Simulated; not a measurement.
# An O vacancy in rocksalt ZnO, 63 atoms, charge +2

How high is the barrier for this jump? The start is relaxed, a band joins it to the far end, and PBEsol and HSE06 are the levels used.

Program: an electronic-structure code, PAW, plane waves. These are calculated values, not measurements.

## 1. Starting point

63 atoms (31 O, 32 Zn); a = 8.530 Å, b = 8.530 Å, c = 8.530 Å, α = 90.00°, β = 90.00°, γ = 90.00°. All atoms were shaken off their sites by about 0.02 Å along each axis. Defect site 1: (0.250, 0.500, 0.500).

Plan of the steps: (2) PBEsol relaxation at the single k point (¼, ¼, ¼), on 1 × NVIDIA GB200 with 8 threads of Arm Neoverse-V2; (3) HSE06 single point at the single k point (¼, ¼, ¼), on 1 × NVIDIA GB200 with 8 threads of Arm Neoverse-V2; (4) PBEsol band at the single k point (¼, ¼, ¼), on 1 × NVIDIA GB200 with 8 threads of Arm Neoverse-V2; (5) HSE06 single point at the single k point (¼, ¼, ¼), on 1 × NVIDIA GB200 with 8 threads of Arm Neoverse-V2.

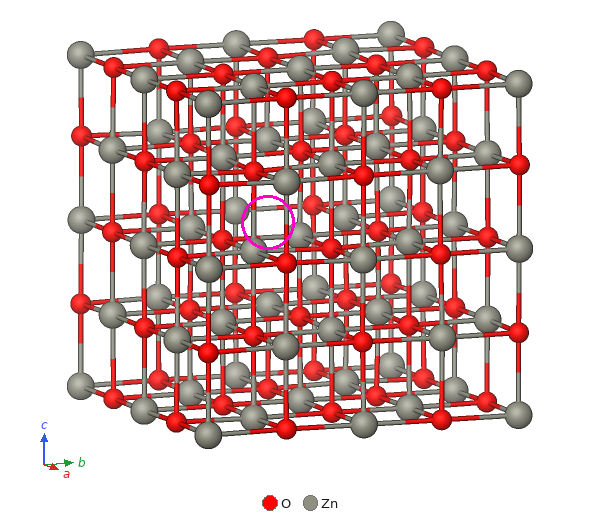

Start, viewed slightly off an axis; oxygen red, zinc grey. Rings mark the defect. Atoms on faces are repeated.

## 2. Relaxation of the positions (PBEsol)

in.yaml

```yaml
crystal:
  lattice:
    - [8.530241, 0.000000, 0.000000]
    - [0.000000, 8.530241, 0.000000]
    - [0.000000, 0.000000, 8.530241]
  atoms:
    - { symbol: O, position: [0.249815, 0.002461, 0.998035] }
    - { symbol: O, position: [0.247368, 0.999509, 0.501049] }
    - { symbol: O, position: [0.249359, 0.499368, 0.997456] }
    - { symbol: O, position: [0.750789, 0.998839, 0.001774] }
    - { symbol: O, position: [0.745963, 0.004533, 0.498263] }
    - { symbol: O, position: [0.749673, 0.500912, 0.000472] }
    - { symbol: O, position: [0.748422, 0.499343, 0.495207] }
    - { symbol: O, position: [0.995583, 0.252508, 0.001658] }
    - { symbol: O, position: [0.001291, 0.250950, 0.503594] }
    - { symbol: O, position: [0.001924, 0.750089, 0.000287] }
    - { symbol: O, position: [0.001140, 0.747121, 0.500108] }
    - { symbol: O, position: [0.502374, 0.251634, 0.000728] }
    - { symbol: O, position: [0.498316, 0.251184, 0.499108] }
    - { symbol: O, position: [0.499574, 0.746397, 0.997916] }
    - { symbol: O, position: [0.500933, 0.751438, 0.495578] }
    - { symbol: O, position: [0.999796, 0.999066, 0.247905] }
    - { symbol: O, position: [0.998404, 0.002400, 0.754152] }
    - { symbol: O, position: [0.998948, 0.496387, 0.250628] }
    - { symbol: O, position: [0.999980, 0.499446, 0.752317] }
    - { symbol: O, position: [0.500878, 0.998922, 0.249726] }
    - { symbol: O, position: [0.500415, 0.999844, 0.752319] }
    - { symbol: O, position: [0.501146, 0.499385, 0.253053] }
    - { symbol: O, position: [0.501568, 0.504071, 0.752355] }
    - { symbol: O, position: [0.249883, 0.247734, 0.251243] }
    - { symbol: O, position: [0.250313, 0.250748, 0.753571] }
    - { symbol: O, position: [0.254742, 0.751690, 0.252273] }
    - { symbol: O, position: [0.248005, 0.748138, 0.748481] }
    - { symbol: O, position: [0.751396, 0.246877, 0.247031] }
    - { symbol: O, position: [0.752600, 0.247374, 0.743307] }
    - { symbol: O, position: [0.749949, 0.748108, 0.248535] }
    - { symbol: O, position: [0.750763, 0.752478, 0.747868] }
    - { symbol: Zn, position: [0.001786, 0.998126, 0.999588] }
    - { symbol: Zn, position: [0.001694, 0.000538, 0.501242] }
    - { symbol: Zn, position: [0.999423, 0.500824, 0.001188] }
    - { symbol: Zn, position: [0.999275, 0.498221, 0.498625] }
    - { symbol: Zn, position: [0.501011, 0.997738, 0.999380] }
    - { symbol: Zn, position: [0.495459, 0.998090, 0.498169] }
    - { symbol: Zn, position: [0.502268, 0.500403, 0.000942] }
    - { symbol: Zn, position: [0.499933, 0.497999, 0.496734] }
    - { symbol: Zn, position: [0.247998, 0.250129, 0.999504] }
    - { symbol: Zn, position: [0.251880, 0.252273, 0.498136] }
    - { symbol: Zn, position: [0.252665, 0.748027, 0.003319] }
    - { symbol: Zn, position: [0.249869, 0.747789, 0.499755] }
    - { symbol: Zn, position: [0.754194, 0.246733, 0.999438] }
    - { symbol: Zn, position: [0.749347, 0.248363, 0.502956] }
    - { symbol: Zn, position: [0.748959, 0.750448, 0.999145] }
    - { symbol: Zn, position: [0.749066, 0.748626, 0.500957] }
    - { symbol: Zn, position: [0.246351, 0.000472, 0.251076] }
    - { symbol: Zn, position: [0.251557, 0.997908, 0.749904] }
    - { symbol: Zn, position: [0.249680, 0.502682, 0.250799] }
    - { symbol: Zn, position: [0.248276, 0.496848, 0.748549] }
    - { symbol: Zn, position: [0.747972, 0.002335, 0.250545] }
    - { symbol: Zn, position: [0.751631, 0.000840, 0.750640] }
    - { symbol: Zn, position: [0.749888, 0.498575, 0.248408] }
    - { symbol: Zn, position: [0.753213, 0.497723, 0.751581] }
    - { symbol: Zn, position: [0.000546, 0.248086, 0.252029] }
    - { symbol: Zn, position: [0.003286, 0.249855, 0.749775] }
    - { symbol: Zn, position: [0.000110, 0.753308, 0.248341] }
    - { symbol: Zn, position: [0.999333, 0.745896, 0.753093] }
    - { symbol: Zn, position: [0.500569, 0.249559, 0.250633] }
    - { symbol: Zn, position: [0.501322, 0.251134, 0.748557] }
    - { symbol: Zn, position: [0.498700, 0.753574, 0.252459] }
    - { symbol: Zn, position: [0.496755, 0.747055, 0.751614] }
  symmetry: { detect: false }
kpoints:
  mp_grid: { grid: [1, 1, 1], shift: [0.25, 0.25, 0.25] }
hamiltonian:
  xc: pbesol
total_charge: 2
scf:
  occupations: { method: fermi_dirac, width: 0.01 }
relax:
  f_tol: 0.03
  max_steps: 80
  escape_saddle: false
  adjacent_minimum: "off"
output:
  forces: true
  eigenvalues: true
  populations: true
  charged_corrections: { epsilon: 17 }
```

Command:

```bash
dft run in.yaml --threads 8 --pin off --max-ram 118750MiB --runs-dir r --events-out ev --progress --plain --backend cuda --devices 0, --max-vram 170GiB
```

The log of this run was not kept. Its report gave:

| item | value |
| --- | --- |
| plane waves | 12149 |
| k points | 1 |
| bands | 347 |
| electrons | 568 |
| SCF iterations of the last step | 6 |
| free energy (eV) | -122401.2576 |
| E at zero smearing (eV) | -122401.2576 |
| Fermi energy (eV) | 10.657 |
| largest force (eV/Å) | 0.015 on atom 35 |
| monopole term (eV) | 0.563 |

Wall time 3.6 s (1 × NVIDIA GB200 with 8 threads of Arm Neoverse-V2, shared host); peak host memory 1.8 GiB.

Step by step:

| accepted step | energy change (eV) | largest force component (eV/Å) | SCF cycles |
| --- | --- | --- | --- |
| 1 | 0.000 | 1.127 | 9 |
| 2 | -0.732 | 0.667 | 6 |
| 3 | -1.185 | 0.137 | 7 |
| 4 | -1.192 | 0.015 | 7 |
| 5 | -1.192 | 0.015 | 6 |

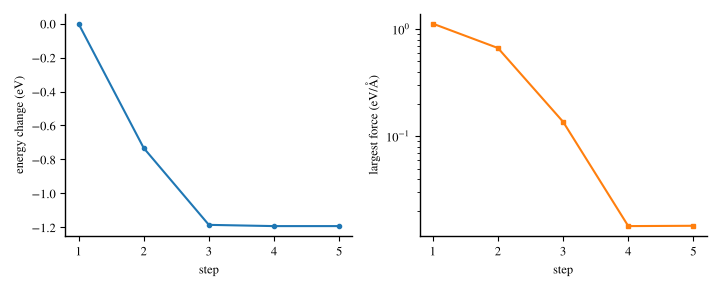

Energy and largest force component along the relaxation.

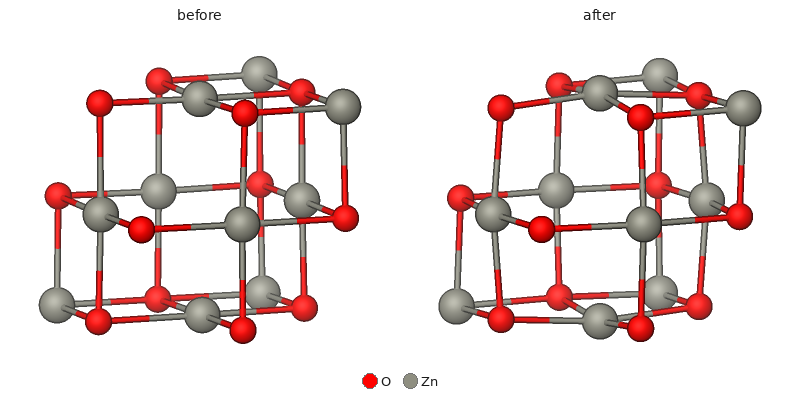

The atoms within about 4 Å of the defect, before and after.

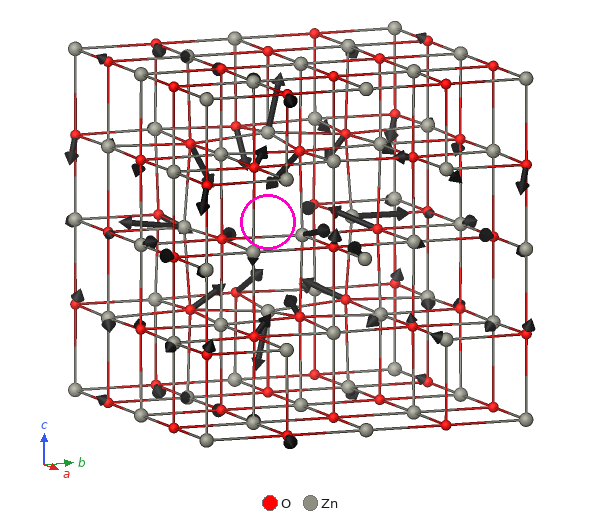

The relaxed cell; black arrows show the larger shifts of the atoms, drawn 13 times longer.

Distances from the vacant site:

| atom | before (Å) | after (Å) | own shift (Å) |
| --- | --- | --- | --- |
| Zn43 | 2.114 | 2.236 | 0.122 |
| Zn35 | 2.139 | 2.237 | 0.100 |
| Zn50 | 2.126 | 2.238 | 0.115 |
| Zn51 | 2.120 | 2.239 | 0.122 |
| Zn39 | 2.132 | 2.240 | 0.112 |
| Zn41 | 2.113 | 2.241 | 0.130 |
| O27 | 2.996 | 2.925 | 0.072 |
| O18 | 3.019 | 2.928 | 0.095 |

Spacing of the frontier levels at the single k point (¼, ¼, ¼): 1.69 eV (9.812 to 11.499 eV).

## 3. HSE06 on the final geometry

in.yaml

```yaml
crystal:
  lattice:
    - [8.530241, 0.000000, 0.000000]
    - [0.000000, 8.530241, 0.000000]
    - [0.000000, 0.000000, 8.530241]
  atoms:
    - { symbol: O, position: [0.250123, 0.999591, 0.999940] }
    - { symbol: O, position: [0.250016, 0.999676, 0.500195] }
    - { symbol: O, position: [0.250094, 0.499696, 0.000095] }
    - { symbol: O, position: [0.750046, 0.999633, 0.000086] }
    - { symbol: O, position: [0.750145, 0.999751, 0.500030] }
    - { symbol: O, position: [0.750059, 0.499690, 0.000121] }
    - { symbol: O, position: [0.750109, 0.499590, 0.499992] }
    - { symbol: O, position: [0.001835, 0.251479, 0.000043] }
    - { symbol: O, position: [0.007496, 0.257012, 0.500104] }
    - { symbol: O, position: [0.002090, 0.747825, 0.000026] }
    - { symbol: O, position: [0.006809, 0.742715, 0.500064] }
    - { symbol: O, position: [0.498311, 0.251681, 0.000109] }
    - { symbol: O, position: [0.493020, 0.256434, 0.499987] }
    - { symbol: O, position: [0.498099, 0.747694, 0.000000] }
    - { symbol: O, position: [0.493136, 0.742695, 0.500048] }
    - { symbol: O, position: [0.001913, 0.999660, 0.251986] }
    - { symbol: O, position: [0.002008, 0.999669, 0.748082] }
    - { symbol: O, position: [0.007388, 0.499718, 0.257141] }
    - { symbol: O, position: [0.006822, 0.499652, 0.743341] }
    - { symbol: O, position: [0.498212, 0.999626, 0.251946] }
    - { symbol: O, position: [0.498198, 0.999698, 0.748205] }
    - { symbol: O, position: [0.492994, 0.499695, 0.257098] }
    - { symbol: O, position: [0.493047, 0.499572, 0.742849] }
    - { symbol: O, position: [0.250088, 0.256532, 0.256886] }
    - { symbol: O, position: [0.250110, 0.256595, 0.743405] }
    - { symbol: O, position: [0.250079, 0.742957, 0.257032] }
    - { symbol: O, position: [0.250057, 0.742313, 0.742675] }
    - { symbol: O, position: [0.750113, 0.251638, 0.252050] }
    - { symbol: O, position: [0.750073, 0.251552, 0.748003] }
    - { symbol: O, position: [0.750067, 0.747645, 0.251902] }
    - { symbol: O, position: [0.750055, 0.747795, 0.748219] }
    - { symbol: Zn, position: [0.999082, 0.999770, 0.000150] }
    - { symbol: Zn, position: [0.998547, 0.999609, 0.500027] }
    - { symbol: Zn, position: [0.998536, 0.499639, 0.999931] }
    - { symbol: Zn, position: [0.987792, 0.499831, 0.500234] }
    - { symbol: Zn, position: [0.501068, 0.999617, 0.000023] }
    - { symbol: Zn, position: [0.501655, 0.999813, 0.500075] }
    - { symbol: Zn, position: [0.501595, 0.499703, 0.000100] }
    - { symbol: Zn, position: [0.512579, 0.499547, 0.499961] }
    - { symbol: Zn, position: [0.250069, 0.248107, 0.000042] }
    - { symbol: Zn, position: [0.250194, 0.237263, 0.500195] }
    - { symbol: Zn, position: [0.250065, 0.751252, 0.000042] }
    - { symbol: Zn, position: [0.249972, 0.762115, 0.499838] }
    - { symbol: Zn, position: [0.750091, 0.248713, 0.000060] }
    - { symbol: Zn, position: [0.750012, 0.248130, 0.500022] }
    - { symbol: Zn, position: [0.750058, 0.750616, 0.999942] }
    - { symbol: Zn, position: [0.750155, 0.751256, 0.500019] }
    - { symbol: Zn, position: [0.250099, 0.999528, 0.248503] }
    - { symbol: Zn, position: [0.250078, 0.999846, 0.751622] }
    - { symbol: Zn, position: [0.250209, 0.499775, 0.237691] }
    - { symbol: Zn, position: [0.249930, 0.499518, 0.762492] }
    - { symbol: Zn, position: [0.750142, 0.999700, 0.249054] }
    - { symbol: Zn, position: [0.750014, 0.999602, 0.751031] }
    - { symbol: Zn, position: [0.750028, 0.499614, 0.248489] }
    - { symbol: Zn, position: [0.750125, 0.499719, 0.751561] }
    - { symbol: Zn, position: [0.000332, 0.249901, 0.250282] }
    - { symbol: Zn, position: [0.000088, 0.249710, 0.749988] }
    - { symbol: Zn, position: [0.000123, 0.749535, 0.250060] }
    - { symbol: Zn, position: [0.000186, 0.749677, 0.749980] }
    - { symbol: Zn, position: [0.499958, 0.249691, 0.250097] }
    - { symbol: Zn, position: [0.500026, 0.249776, 0.750028] }
    - { symbol: Zn, position: [0.500080, 0.749605, 0.250110] }
    - { symbol: Zn, position: [0.499825, 0.749470, 0.749768] }
  symmetry: { detect: false }
kpoints:
  mp_grid: { grid: [1, 1, 1], shift: [0.25, 0.25, 0.25] }
hamiltonian:
  xc: hse06
total_charge: 2
scf:
  occupations: { method: fermi_dirac, width: 0.01 }
output:
  forces: true
  eigenvalues: true
  populations: true
  charged_corrections: { epsilon: 17 }
  eigenstates: { kpoints: [[0.25, 0.25, 0.25]], e_range: [-6.0, 6.0], localisation: true }
```

Command:

```bash
dft run in.yaml --threads 8 --pin off --max-ram 118750MiB --runs-dir r --events-out ev --progress --plain --backend cuda --devices 0, --max-vram 170GiB
```

The log of this run was not kept. Its report gave:

| item | value |
| --- | --- |
| plane waves | 12149 |
| k points | 1 |
| bands | 347 |
| electrons | 568 |
| SCF iterations | 21 |
| outer exchange loops | 3 |
| free energy (eV) | -123819.7731 |
| E at zero smearing (eV) | -123819.7731 |
| Fermi energy (eV) | 10.267 |
| largest force (eV/Å) | 0.235 on atom 35 |
| monopole term (eV) | 0.563 |

Run time: 16 s. Hardware: 1 × NVIDIA GB200 with 8 threads of Arm Neoverse-V2, shared host; peak host memory 2.9 GiB.

At the single k point (¼, ¼, ¼) the filled levels end at 8.678 eV and the empty ones begin at 11.854 eV, a spacing of 3.18 eV.

The states next to the gap (eigenstates.tsv), from the top filled level:

| level (eV) | spin | filling | atoms sharing it | main element | its share | largest atom |
| --- | --- | --- | --- | --- | --- | --- |
| -0.36 | both | 2.00 | 37.9 | O | 0.76 | – |
| -0.25 | both | 2.00 | 37.6 | O | 0.76 | – |
| -0.13 | both | 2.00 | 34.6 | O | 0.78 | – |
| -0.13 | both | 2.00 | 34.6 | O | 0.78 | – |
| -0.02 | both | 2.00 | 36.0 | O | 0.79 | – |
| -0.02 | both | 2.00 | 36.0 | O | 0.79 | – |
| 0.00 | both | 2.00 | 39.4 | O | 0.80 | – |
| 3.18 | both | 0.00 | 27.3 | Zn | 0.57 | – |

The largest force by HSE06 is 0.23 eV/Å, on Zn35: the geometry is not this level's minimum.

(Part 1 of 2 ends here.)
